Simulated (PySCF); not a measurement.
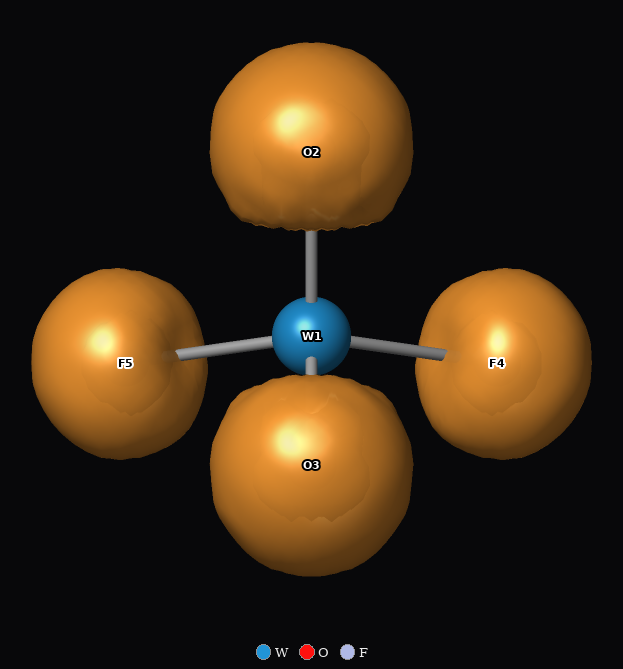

Figure. F2O2W (W(O)2(F)2). Isosurface of the ELF at 0.75 (orange), seen from one side. Only the valence region is drawn (cores and ρ < 0.01 e/Å³ removed).

Core potentials replace the inner electrons of W.

Theory: PySCF, RKS r2SCAN, W def2-SVP with ECP60, O def2-SVP, F def2-SVP; non-relativistic Hamiltonian with scalar-relativistic core potentials where named; density fitting.

```yaml
atoms:
  - { symbol: W, position_ang: [0.0000, 0.0000, -0.0249] }
  - { symbol: O, position_ang: [0.9611, 0.9611, 1.0033] }
  - { symbol: O, position_ang: [-0.9611, -0.9611, 1.0033] }
  - { symbol: F, position_ang: [1.1118, -1.1118, -1.0215] }
  - { symbol: F, position_ang: [-1.1118, 1.1118, -1.0215] }
```

Question: Where are the electrons localised?

Answer: At this value the surface marks out two regions wrapped around F (the valence shell of each) and two regions wrapped around O (the valence shell of each).

Values along some short contacts:
W–O (1.70 Å): the ELF is about 0.40 at the midpoint. W–F (1.86 Å): the ELF peaks at about 0.80 in the valence shell of F, 0.5 Å from its nucleus, and drops to about 0.20 between the two atoms.

Run time: the PySCF run behind this (5 atoms in its input) took 15 s on 2 threads of Arm Neoverse V2. The host was shared, so the time is rough.
